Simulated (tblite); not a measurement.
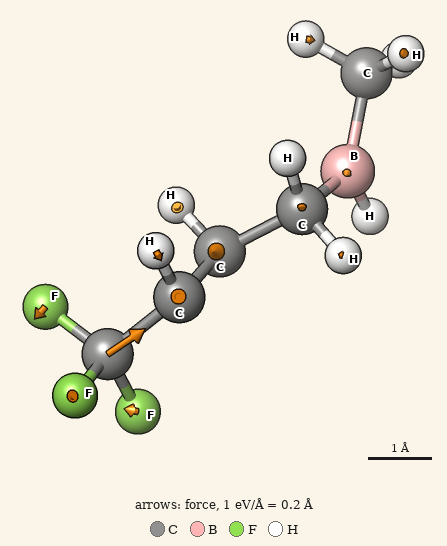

Starting geometry of C5H8BF3 (charge −1, multiplicity 2) with the computed forces as orange arrows. Style: ball-and-stick. Shown from a free direction.

Method: GFN2-xTB geometry optimisation, gas phase (tblite). 

Question: What follows when this structure is relaxed?

Answer: It isn't relaxed: the largest force vector, on a C atom, is 3.87 eV/Å. The final displacements have little in common with the starting forces (cosine between the two patterns 0.27). The largest move after the best rigid fit is that of an F atom, 2.45 Å. Largest moves by element: F 2.45 Å, H 2.26 Å, C 0.95 Å, B 0.70 Å. Near-neighbour distances that change, for instance: B–C 2.548 → 1.762 Å, C–F 1.379 → 1.724 Å, C–C 1.533 → 1.386 Å, C–C 1.534 → 1.416 Å. Bond angles that change, for instance: B–C–C 109.2° → 70.0°, C–C–C 110.2° → 123.2°, C–C–C 111.0° → 123.7°. Among other motions, torsion angles change about B–C by about 70°. The energy falls by 274.1 kJ/mol in 225 geometry steps. The run took 1.4 s on 1 thread of Arm Neoverse V2, on a shared host.
